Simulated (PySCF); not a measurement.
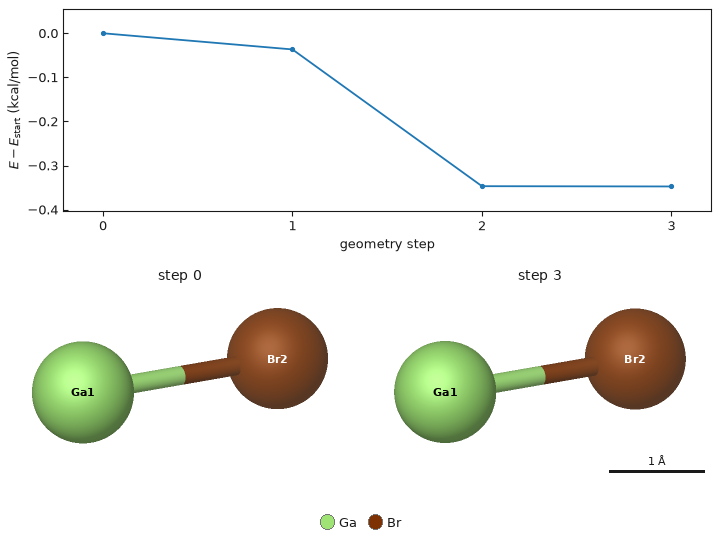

First and last geometry of a relaxation of GaBr, with the history of the run. Style: ball-and-stick. Shown at a tilt.

The start comes from GFN2-xTB. Its atoms were then displaced at random by about 0.01 Å.

All numbers below come from PBE0-D3(BJ)/def2-SVP geometry optimisation, gas phase (PySCF). 

What do the curves and the structures tell?

It converged. After 3 geometry steps the energy has fallen by 0.35 kcal/mol. The largest moves after the best rigid fit, 0.028 Å, are those of Ga1 and Br2. By element the largest moves are Ga 0.028 Å, Br 0.028 Å. Some distances before and after: Ga1–Br2 2.428 → 2.372 Å.

Cost: the PBE0-D3(BJ)/def2-SVP geometry optimisation behind this (2 atoms in its input) took 5.8 s of wall time on one thread of Arm Neoverse V1, with a peak memory of 0.29 GiB. The host was shared with other jobs.
